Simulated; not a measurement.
# Work function of Mo(100) under S

PBE in the unnamed code; the work function is that of the covered face.

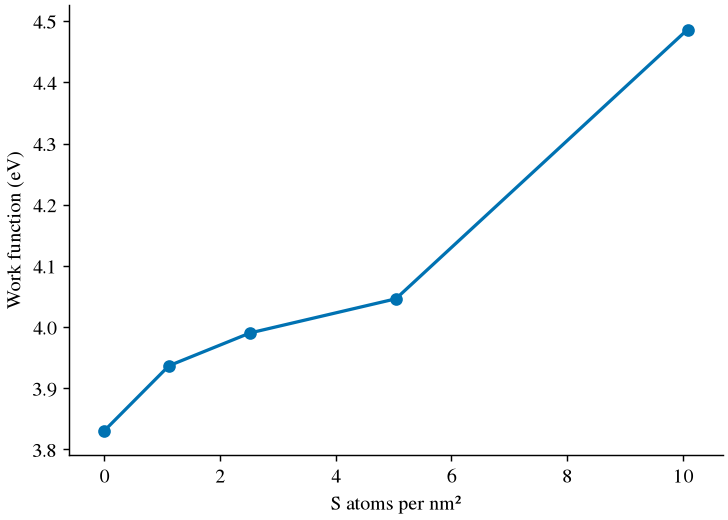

The clean face has 3.83 eV. With S the work function rises to 4.49 eV at 10.1 per nm², the densest layer that was run. S was placed in hollows in every run. Whether layers this dense form on the real surface, or with other sites, isn't tested.

| S per nm² | work function (eV) |
| --- | --- |
| 0.00 | 3.83 |
| 1.12 | 3.94 |
| 2.52 | 3.99 |
| 5.04 | 4.05 |
| 10.08 | 4.49 |

Values given without a source come from calculations.

Measured cost of this study's runs, whether or not they are used above (unnamed code, PBE, cutoff 420 eV), all on 4 threads of Arm Neoverse V1, shared host:

| run | formula | atoms | k-mesh | wall time |
| --- | --- | --- | --- | --- |
| relaxation of atoms | Mo | 4 | 12×12×1 | 19 s |
| relaxation of atoms | Mo36S | 37 | 4×4×1 | 19 min |
| relaxation of atoms and DOS | Mo16S | 17 | 6×6×1 | 4.6 min |
| relaxation of atoms and DOS | Mo8S | 18 | 6×6×1 | 3.6 min |
| relaxation of atoms | Mo4S | 5 | 12×12×1 | 30 s |
